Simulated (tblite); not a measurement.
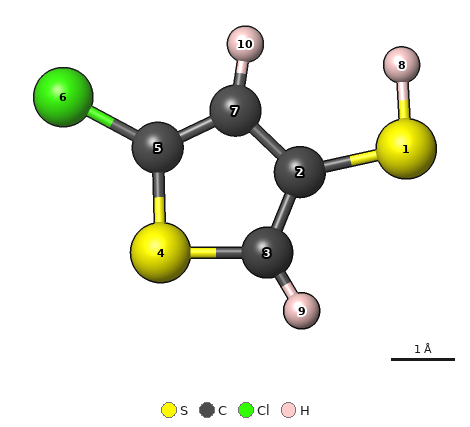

*The input geometry (ball-and-stick view, seen on its broad side; atoms are numbered from 1 in the order of the input).*

Bond lengths as drawn: C–C 1.37 to 1.43 Å, C–Cl 1.71 Å, C–H 1.08 Å, C–S 1.68 to 1.74 Å and H–S 1.35 Å.

C4H3ClS2: geometry relaxation

C4H3ClS2, SMILES Sc1csc(Cl)c1, computed with GFN2-xTB geometry optimisation, gas phase (tblite 0.8.0).

Input:
```
{"job": {"xc": "GFN2-xTB", "basis": "xTB", "kind": "relax"}, "charge": 0, "multiplicity": 1}
S     -2.324600     0.698400    -0.233500
C     -0.754400    -0.030300    -0.079800
C     -0.530300    -1.399200    -0.016800
S      1.126200    -1.765600     0.133400
C      1.538100    -0.132700     0.150600
Cl     3.181300     0.333700     0.281900
C      0.460900     0.711400     0.021100
H     -1.959300     1.995400    -0.223300
H     -1.267600    -2.192700    -0.068800
H      0.538600     1.786200     0.012600
```

The first line tells a small driver script what to run in tblite; the rest is the geometry in Å.

Launched with:
```bash
OMP_NUM_THREADS=1 python <driver script> task.json out
```

Log:
```
step      E/eV     max force
  0    -574.40246    1.396
  1    -574.45939    0.354
  2    -574.46595    0.243
  3    -574.46972    0.194
  4    -574.47531    0.171
  5    -574.47700    0.120
  6    -574.47821    0.094
  7    -574.47921    0.112
  8    -574.48039    0.120
  9    -574.48096    0.059
 10    -574.48110    0.025
 11    -574.48110    0.025
 12    -574.48113    0.022
 13    -574.48124    0.022
 14    -574.48128    0.023
 15    -574.48140    0.028
 16    -574.48146    0.023
 17    -574.48152    0.018
 18    -574.48156    0.018
 19    -574.48159    0.018
 20    -574.48161    0.013
 21    -574.48163    0.009
 22    -574.48164    0.009
 23    -574.48164    0.007
 24    -574.48165    0.008
 25    -574.48165    0.005
 26    -574.48165    0.002
```

Trajectory as extended XYZ (Å, eV, eV/Å), 12 frames, from step=0 to step=26:
```
10
Properties=species:S:1:pos:R:3:forces:R:3 step=0 energy=-574.40246
S    -2.3246    0.6984   -0.2335   -0.5350   0.2590  -0.0610
C    -0.7544   -0.0303   -0.0798    1.0600  -0.7200   0.1900
C    -0.5303   -1.3992   -0.0168   -0.9060   0.8640  -0.1700
S     1.1262   -1.7656    0.1334   -0.0200  -1.1940   0.0640
C     1.5381   -0.1327    0.1506   -0.0860   1.3890  -0.1130
Cl    3.1813    0.3337    0.2819    0.0190   0.0930   0.0160
C     0.4609    0.7114    0.0211    0.0900  -0.5390   0.0560
H    -1.9593    1.9954   -0.2233    0.1330  -0.3650   0.0180
H    -1.2676   -2.1927   -0.0688    0.3000   0.3680   0.0190
H     0.5386    1.7862    0.0126   -0.0550  -0.1540  -0.0170
10
Properties=species:S:1:pos:R:3:forces:R:3 step=2 energy=-574.46595
S    -2.3346    0.7026   -0.2347   -0.0740  -0.0520  -0.0120
C    -0.7399   -0.0393   -0.0762   -0.0630   0.1030   0.0430
C    -0.5463   -1.3878   -0.0204    0.0930   0.1300  -0.0370
S     1.1235   -1.7883    0.1349   -0.1390  -0.0190   0.0240
C     1.5419   -0.1101    0.1483    0.0460  -0.0470  -0.0530
Cl    3.1816    0.3371    0.2824    0.0630   0.1330   0.0150
C     0.4634    0.7080    0.0224    0.0990  -0.1530   0.0370
H    -1.9551    1.9858   -0.2228    0.1460  -0.1930   0.0160
H    -1.2617   -2.1829   -0.0685   -0.0870   0.0980  -0.0130
H     0.5361    1.7796    0.0121   -0.0850   0.0000  -0.0200
10
Properties=species:S:1:pos:R:3:forces:R:3 step=4 energy=-574.47531
S    -2.3423    0.6985   -0.2358    0.0320  -0.1070   0.0060
C    -0.7425   -0.0323   -0.0720    0.0400   0.0010   0.0110
C    -0.5463   -1.3792   -0.0244   -0.0420   0.0140   0.0000
S     1.1133   -1.7947    0.1373    0.0790   0.1370   0.0090
C     1.5506   -0.1124    0.1439   -0.1120  -0.1280  -0.0180
Cl    3.1862    0.3489    0.2837    0.0160   0.0660   0.0030
C     0.4691    0.7033    0.0252   -0.0100  -0.0630   0.0040
H    -1.9416    1.9679   -0.2213    0.1050  -0.0320   0.0100
H    -1.2660   -2.1699   -0.0695   -0.1060   0.0640  -0.0200
H     0.5285    1.7747    0.0104   -0.0020   0.0480  -0.0060
10
Properties=species:S:1:pos:R:3:forces:R:3 step=7 energy=-574.47921
S    -2.3422    0.6892   -0.2357    0.0480   0.0170   0.0080
C    -0.7413   -0.0302   -0.0693    0.0060  -0.0670  -0.0110
C    -0.5485   -1.3763   -0.0257    0.0280  -0.0560   0.0260
S     1.1132   -1.7914    0.1390    0.0000  -0.0600  -0.0100
C     1.5496   -0.1183    0.1409    0.0210   0.1090   0.0170
Cl    3.1865    0.3597    0.2841   -0.0760   0.0000  -0.0100
C     0.4702    0.7009    0.0267   -0.0260   0.0680  -0.0120
H    -1.9258    1.9546   -0.2197    0.0320  -0.0290   0.0030
H    -1.2782   -2.1574   -0.0720   -0.0660   0.0170  -0.0150
H     0.5254    1.7739    0.0091    0.0330   0.0010   0.0030
10
Properties=species:S:1:pos:R:3:forces:R:3 step=9 energy=-574.48096
S    -2.3374    0.6844   -0.2349   -0.0130   0.0400   0.0010
C    -0.7391   -0.0341   -0.0690   -0.0190  -0.0310  -0.0100
C    -0.5483   -1.3802   -0.0240    0.0270  -0.0150   0.0120
S     1.1155   -1.7912    0.1390   -0.0260  -0.0520  -0.0080
C     1.5475   -0.1150    0.1408    0.0230   0.0390   0.0170
Cl    3.1809    0.3653    0.2835   -0.0160   0.0100  -0.0050
C     0.4681    0.7030    0.0263   -0.0020   0.0220  -0.0070
H    -1.9147    1.9468   -0.2186    0.0170  -0.0090   0.0020
H    -1.2906   -2.1498   -0.0746    0.0060  -0.0110  -0.0020
H     0.5270    1.7755    0.0088    0.0030   0.0060   0.0000
10
Properties=species:S:1:pos:R:3:forces:R:3 step=11 energy=-574.48110
S    -2.3372    0.6848   -0.2347   -0.0150   0.0200   0.0010
C    -0.7391   -0.0351   -0.0692   -0.0110  -0.0010  -0.0070
C    -0.5478   -1.3809   -0.0236    0.0040  -0.0120   0.0060
S     1.1153   -1.7921    0.1389   -0.0050  -0.0150  -0.0040
C     1.5476   -0.1139    0.1412   -0.0030   0.0000   0.0110
Cl    3.1801    0.3658    0.2834    0.0000   0.0150  -0.0030
C     0.4678    0.7035    0.0261   -0.0020  -0.0070  -0.0050
H    -1.9136    1.9462   -0.2185    0.0210   0.0030   0.0020
H    -1.2915   -2.1495   -0.0748    0.0140  -0.0110   0.0000
H     0.5273    1.7759    0.0088   -0.0030   0.0080  -0.0010
10
Properties=species:S:1:pos:R:3:forces:R:3 step=14 energy=-574.48128
S    -2.3388    0.6874   -0.2345    0.0200  -0.0020   0.0030
C    -0.7405   -0.0357   -0.0702    0.0010  -0.0040   0.0010
C    -0.5478   -1.3817   -0.0229   -0.0100   0.0110  -0.0050
S     1.1150   -1.7936    0.1383    0.0070   0.0210   0.0030
C     1.5471   -0.1143    0.1428   -0.0050  -0.0020  -0.0030
Cl    3.1798    0.3681    0.2829   -0.0170   0.0050  -0.0010
C     0.4671    0.7029    0.0254   -0.0090   0.0000   0.0020
H    -1.9101    1.9469   -0.2182    0.0170   0.0070   0.0010
H    -1.2896   -2.1516   -0.0749   -0.0010  -0.0150   0.0000
H     0.5267    1.7762    0.0086   -0.0050  -0.0220  -0.0020
10
Properties=species:S:1:pos:R:3:forces:R:3 step=16 energy=-574.48146
S    -2.3384    0.6909   -0.2338    0.0230   0.0040   0.0010
C    -0.7422   -0.0365   -0.0713    0.0030  -0.0200   0.0100
C    -0.5489   -1.3824   -0.0225    0.0090  -0.0020  -0.0110
S     1.1152   -1.7932    0.1380   -0.0110   0.0070   0.0080
C     1.5456   -0.1145    0.1445    0.0090   0.0090  -0.0160
Cl    3.1773    0.3717    0.2822   -0.0130   0.0000   0.0020
C     0.4654    0.7015    0.0247   -0.0100   0.0080   0.0070
H    -1.9034    1.9488   -0.2177    0.0070  -0.0010   0.0000
H    -1.2870   -2.1559   -0.0749   -0.0100  -0.0020   0.0000
H     0.5253    1.7743    0.0083   -0.0060  -0.0040  -0.0030
10
Properties=species:S:1:pos:R:3:forces:R:3 step=18 energy=-574.48156
S    -2.3368    0.6928   -0.2333   -0.0020   0.0030  -0.0010
C    -0.7428   -0.0377   -0.0713    0.0010  -0.0050   0.0080
C    -0.5493   -1.3832   -0.0231    0.0050  -0.0150  -0.0060
S     1.1148   -1.7924    0.1384    0.0010  -0.0120   0.0070
C     1.5449   -0.1140    0.1442   -0.0010   0.0020  -0.0130
Cl    3.1754    0.3736    0.2820    0.0060   0.0040   0.0040
C     0.4641    0.7009    0.0249    0.0000   0.0020   0.0050
H    -1.8993    1.9497   -0.2174    0.0080  -0.0010   0.0000
H    -1.2863   -2.1581   -0.0749   -0.0090   0.0060  -0.0010
H     0.5241    1.7732    0.0079   -0.0100   0.0150  -0.0020
10
Properties=species:S:1:pos:R:3:forces:R:3 step=21 energy=-574.48163
S    -2.3357    0.6942   -0.2332   -0.0050  -0.0020   0.0000
C    -0.7431   -0.0392   -0.0704    0.0000   0.0050   0.0000
C    -0.5491   -1.3848   -0.0241   -0.0020   0.0040   0.0040
S     1.1150   -1.7929    0.1394    0.0060   0.0010  -0.0020
C     1.5444   -0.1136    0.1427    0.0010  -0.0030   0.0010
Cl    3.1745    0.3752    0.2822    0.0030   0.0000   0.0010
C     0.4631    0.7009    0.0255    0.0030  -0.0030  -0.0030
H    -1.8954    1.9503   -0.2171    0.0060  -0.0040   0.0000
H    -1.2869   -2.1591   -0.0750   -0.0040   0.0040  -0.0020
H     0.5221    1.7737    0.0074   -0.0090  -0.0020   0.0000
10
Properties=species:S:1:pos:R:3:forces:R:3 step=23 energy=-574.48164
S    -2.3360    0.6944   -0.2332    0.0040  -0.0010   0.0000
C    -0.7432   -0.0392   -0.0702    0.0010  -0.0020  -0.0010
C    -0.5492   -1.3849   -0.0240    0.0010   0.0040   0.0040
S     1.1154   -1.7931    0.1394   -0.0050   0.0040  -0.0030
C     1.5445   -0.1138    0.1425    0.0030   0.0030   0.0020
Cl    3.1746    0.3756    0.2823   -0.0010  -0.0020   0.0000
C     0.4631    0.7008    0.0254   -0.0010  -0.0010  -0.0020
H    -1.8943    1.9501   -0.2170    0.0030  -0.0050   0.0000
H    -1.2872   -2.1590   -0.0751    0.0000   0.0040  -0.0010
H     0.5211    1.7737    0.0073   -0.0040  -0.0050   0.0000
10
Properties=species:S:1:pos:R:3:forces:R:3 step=26 energy=-574.48165
S    -2.3357    0.6944   -0.2332    0.0020  -0.0010   0.0000
C    -0.7432   -0.0393   -0.0702    0.0000  -0.0010  -0.0010
C    -0.5492   -1.3848   -0.0235    0.0000  -0.0020   0.0010
S     1.1154   -1.7928    0.1392   -0.0010   0.0000  -0.0010
C     1.5447   -0.1136    0.1425   -0.0010   0.0010   0.0010
Cl    3.1746    0.3758    0.2825    0.0000  -0.0010   0.0000
C     0.4630    0.7006    0.0252   -0.0010   0.0020   0.0000
H    -1.8929    1.9495   -0.2169    0.0010  -0.0010   0.0000
H    -1.2875   -2.1584   -0.0753    0.0000   0.0000   0.0000
H     0.5198    1.7734    0.0073    0.0010   0.0020   0.0000
```

Summary:

```csv
quantity,value
outcome,converged
total energy,−574.4817 eV
hardware,"1 CPU thread, shared host"
peak memory,0.19 GiB
```

Cost: the GFN2-xTB geometry optimisation behind this (10 atoms in its input) took 0.17 s (wall time) on one thread of Arm Neoverse V1. The machine was shared, so the time is rough.
